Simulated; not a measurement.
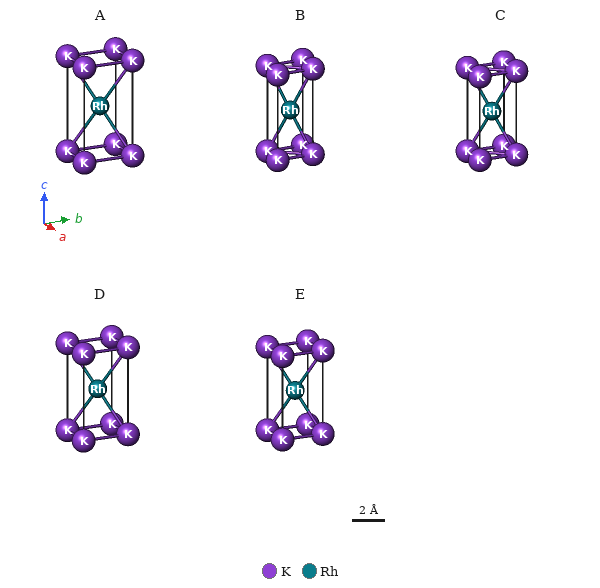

5 geometries from one relaxation of a crystal of KRh (a generated structure, set up in Cmmm) (coarse preliminary run), in shuffled order. Style: ball-and-stick. Shown: the cell of the calculation, slightly off an axis.

Level of theory: DFT PBE, scalar-relativistic, plane waves, PAW. Settings: plane-wave cutoff 420 eV; k-point mesh 6 × 6 × 4; occupations gaussian; smearing width 0.1 eV; no spin polarisation; cell and atoms relaxed; force threshold 0.04 eV/Å; at most 70 steps.

Question: Put them in the order of the run, from the start to the converged end.

Answer: A, D, E, C, B. They are steps 0, 2, 4, 6, 10, at +729 meV per atom, +386 meV per atom, +132 meV per atom, +31.1 meV per atom relative to the last. The atoms keep their places relative to the cell (all moves are under 0.005 Å). The drawn cell changes as follows: a = b 3.727 → 2.878 Å (−22.8 %), c 6.086 → 5.476 Å (−10.0 %), γ 109.5° → 117.1°; the volume changes by −49.3 %. Among the contacts that change: Rh–Rh 4.304 → 3.004 Å, K–K 4.304 → 3.004 Å, Rh–Rh 3.727 → 2.878 Å, K–K 3.727 → 2.878 Å. Bond angles that change, for instance: K–Rh–K 70.5° → 57.5°, K–Rh–K 109.5° → 122.5°. The space group stays Cmmm (No. 65). The energy falls by 729 meV per atom in 8 accepted moves (10 points after the start). All forces vanish by symmetry, so only the cell relaxes. The pressure goes from −5.61 to −0.02 GPa. The line search rejected the trial step at point 8 of the run, counted from 0. At 1 point the geometry stayed and the basis and grid were re-selected for the new cell (energy shift of 1.4 meV per atom at most each time). Cost: 17 s on 1 thread of Intel(R) Xeon(R) 6975P-C (Granite Rapids) (shared host), peak memory 0.41 GiB.
